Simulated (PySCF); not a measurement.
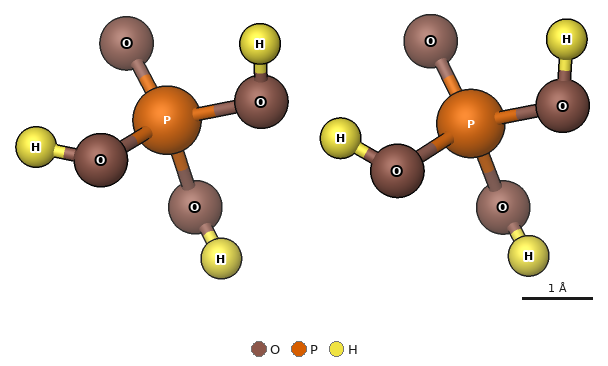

Two geometries of PH$_{3}$O$_{4}$, drawn at one scale. One is the start of a relaxation, the other its converged end. Style: ball-and-stick. Shown at a tilt.

All numbers below come from PBE0-D3(BJ)/def2-TZVP geometry optimisation, gas phase in PySCF. 

### Which of the two is the end point?

The left one is the relaxed one. The start comes from GFN2-xTB. Its atoms were then displaced at random by about 0.01 Å. The energy falls by 2.54 kcal/mol in 16 geometry steps. An O atom moves most after the best rigid fit: 0.21 Å. By element the largest moves are O 0.21 Å, H 0.20 Å, P 0.05 Å. Among the contacts that change: O–P 1.632 → 1.597 Å, H–O 0.937 → 0.963 Å, O–P 1.610 → 1.587 Å, O–P 1.475 → 1.454 Å. Bond angles that change, for instance: P–O–H 109.7° → 114.1°, P–O–H 108.5° → 112.6°, O–P–O 116.9° → 113.7°. Among other motions, groups turn about O–P by about 25°, O–P by about 25°. The run took 4.8 min on 1 thread of Arm Neoverse N1, on a shared host.
